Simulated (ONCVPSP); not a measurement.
# Pseudopotential generation, with input and output: Sn

Tin (Sn, Z = 50), core [Ar] 3d10, reference valence 4s2 4p6 4d10 5s2 5p1.5 (an ion of charge +0.5), valence charge 22. Level asked for: ONCV potential, PBEsol, fully relativistic, made with ONCVPSP 4.0.1.

### Outcome

| quantity | value |
| --- | --- |
| outcome | ended with an error |
| hardware | 1 CPU thread, shared host |

### Diagnosis

The generator stopped with the message “ERROR pspot: first pseudo wave function has node, program will stop”. In words: the optimised pseudo-wave of the first projector has a node, so the radial equation cannot be inverted for a potential. It was at work on the s channel when it stopped.

### Input file
```
# ATOM AND REFERENCE CONFIGURATION
# atsym  z   nc   nv     iexc    psfile
  Sn 50.00    6    5  -116133      upf
#
#   n    l    f
    1    0    2.00
    2    0    2.00
    2    1    6.00
    3    0    2.00
    3    1    6.00
    3    2   10.00
    4    0    2.00
    4    1    6.00
    4    2   10.00
    5    0    2.00
    5    1    1.50
#
# PSEUDOPOTENTIAL AND OPTIMIZATION
# lmax
    2
#
#   l,   rc,      ep,       ncon, nbas, qcut
    0    1.05    0.00    3    8   11.90
    1    1.30    0.00    3    8    8.70
    2    0.95    0.00    3    7   11.80
#
# LOCAL POTENTIAL
# lloc, lpopt,  rc(5),   dvloc0
    4    5    0.65    0.00
#
# VANDERBILT-KLEINMAN-BYLANDER PROJECTORs
# l, nproj, debl
    0    3    3.60
    1    2    3.70
    2    2    2.70
#
# MODEL CORE CHARGE
# icmod, fcfact, rcfact
    3    5.75    1.30
#
# LOG DERIVATIVE ANALYSIS
# epsh1, epsh2, depsh
   -7.00    5.00    0.04
#
# OUTPUT GRID
# rlmax, drl
    6.00    0.01
#
# TEST CONFIGURATIONS
# ncnf
    4
# nvcnf
#   n    l    f
    5
    4    0    2.00
    4    1    6.00
    4    2   10.00
    5    0    2.00
    5    1    2.00
#
    5
    4    0    2.00
    4    1    6.00
    4    2   10.00
    5    0    2.00
    5    1    1.00
#
    5
    4    0    2.00
    4    1    6.00
    4    2   10.00
    5    0    2.00
    5    1    0.00
#
    5
    4    0    2.00
    4    1    6.00
    4    2    9.00
    5    0    2.00
    5    1    3.00
#
```

Run as:
```bash
oncvpspr.x < Sn.dat > Sn.out
```

### Log (extracts)
```
ONCVPSP  (Optimized Norm-Conservinng Vanderbilt PSeudopotential)
relativistic version 4.0.1

#   n    l    f        energy (Ha)
    1    0    2.00    -1.0651320D+03
    2    0    2.00    -1.6087638D+02
    2    1    6.00    -1.4183212D+02    -1.5030109D+02
    3    0    2.00    -3.1149628D+01
    3    1    6.00    -2.5307364D+01    -2.6853729D+01
    3    2   10.00    -1.7389525D+01    -1.7708849D+01
    4    0    2.00    -5.0505595D+00
    4    1    6.00    -3.3425678D+00    -3.6217363D+00
    4    2   10.00    -1.0709005D+00    -1.1092802D+00
    5    0    2.00    -5.1734652D-01
    5    1    1.50    -2.4589776D-01    -2.6487203D-01

Reference configufation results
  iterations    24
  all-electron total energy (Ha)   -6.17615360D+03

Begin loop to  construct optimized pseudo wave functions
and semi-local pseudopoentials for all angular momenta

   Wellstate for l =  0  n =  7 kap= -1
     eigenvalue =   3.0827
     asymptotic potential =   3.5827
     half-point radius =  3.0638

Calculating optimized projector #   1

 for l=   0

    Fraction of norm inside rc  0.812179
    Optimizing pswf for qcut=  11.91 a_B^-1,  ecut=  70.91 Ha
    Residual kinetic energy error=  1.62D-06 Ha
 ERROR pspot:  first pseudo wave function has node,          program will stop
 ERROR pspot: try changing psp parameters for this l
```

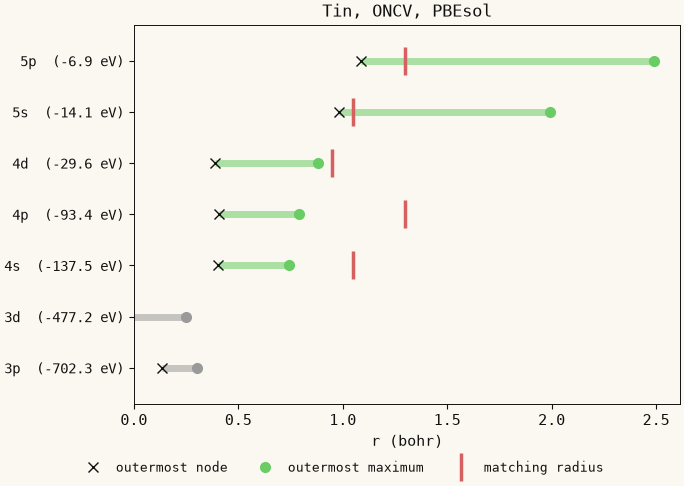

**Figure 1.** Outer shells of the all-electron reference atom: each bar runs from the outermost node (or the nucleus) to the outermost maximum of u(r); the tick is the radius chosen for the pseudo-wave. Shells without a tick have no pseudo-wave of their own. Levels, nodes and maxima are from ld1.x, scalar-relativistic.

- Radii against the shells: 4s: 1.05 bohr, outside the maximum; 4p: 1.30 bohr, outside the maximum; 4d: 0.95 bohr, outside the maximum; 5s: 1.05 bohr, between node and maximum; 5p: 1.30 bohr, between node and maximum.

Timing: the ONCVPSP run behind this lasted 0.2 s of wall time on one thread (processor not recorded).
